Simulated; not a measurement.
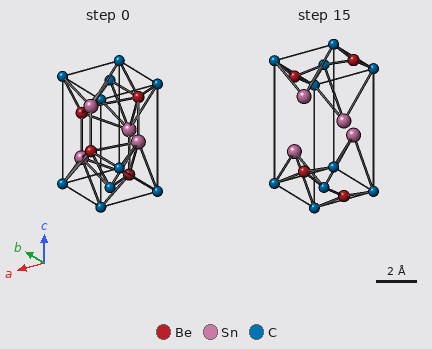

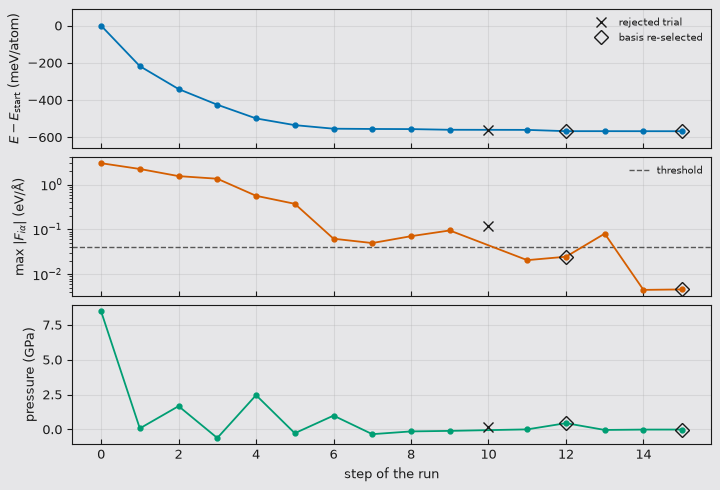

First and last geometry of a relaxation of crystalline BeSnC (built on the LaSF type) (coarse preliminary run), with the history of the run. Style: ball-and-stick. Shown: the cell of the calculation, from a free direction.

Case: LaSF type (P4/nmm, No. 129).

All numbers below come from DFT PBE, scalar-relativistic, plane waves, PAW. (plane-wave cutoff 420 eV; k-point mesh 6 × 6 × 4; occupations gaussian; smearing width 0.1 eV; no spin polarisation; cell and atoms relaxed; force threshold 0.04 eV/Å; at most 70 steps)

What do the curves and the structures tell?

Answer. It converged. The largest moves relative to the cell, 1.39 Å, are those of Be atoms. Largest moves by element: Be 1.39 Å, Sn 0.05 Å. C stays in place. The volume changes by +24.3 %, with a = b 3.499 → 3.649 Å (+4.3 %), c 6.036 → 6.898 Å (+14.3 %). Near-neighbour distances that change, for instance: Be–Sn 2.520 → 4.217 Å, Be–Sn 2.580 → 3.438 Å, Be–Sn 3.516 → 2.682 Å, Be–C 2.235 → 1.836 Å. The space group stays P4/nmm (No. 129). The energy falls by 568 meV per atom in 12 accepted moves (15 points after the start). Largest force component: 3 eV/Å at the start, 0.0046 eV/Å at the end. The pressure goes from 8.47 to −0.01 GPa. The line search rejected the trial step at point 10 of the run, counted from 0. The SCF was repeated twice at an unchanged geometry on a basis and grid sized afresh for the cell, which shifted the energy by 6.9 meV per atom at most. Cost: 63 s on 1 thread of Arm Neoverse V2 (shared host), peak memory 0.38 GiB.
